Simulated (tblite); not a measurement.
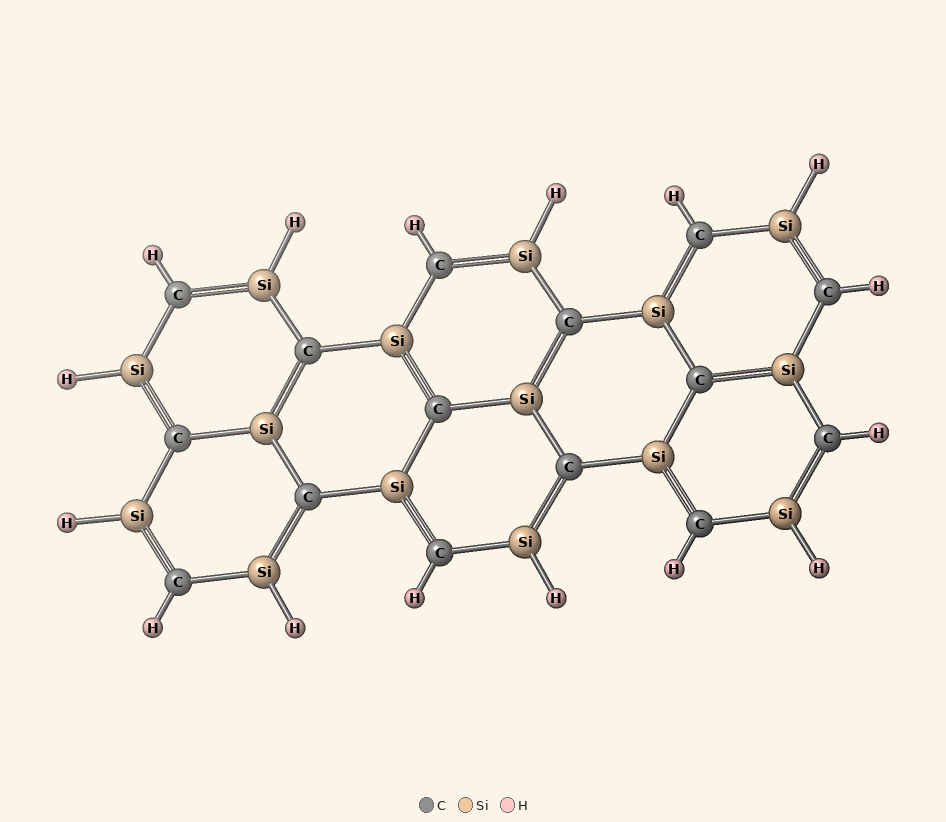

Orthographic view. Atoms fade into the background with distance from the viewer. Geometry: a distorted geometry made from a computed GFN2-xTB structure, not a minimum.

### Give the standard InChI.

InChI=1S/C15H16Si15/c1-18-9-19-2-21-11-28-8-23-13-26-6-17-4-24-3-16-5-25(14(24)26)12-22-7-27(15(28)30(12)13)10(20-1)29(9)11/h1-8,16-23H

The GFN2-xTB harmonic vibrations run behind this (46 atoms in its input) needed 48 s on 2 threads of Arm Neoverse N1, with a peak memory of 0.16 GiB. The host was shared with other jobs.
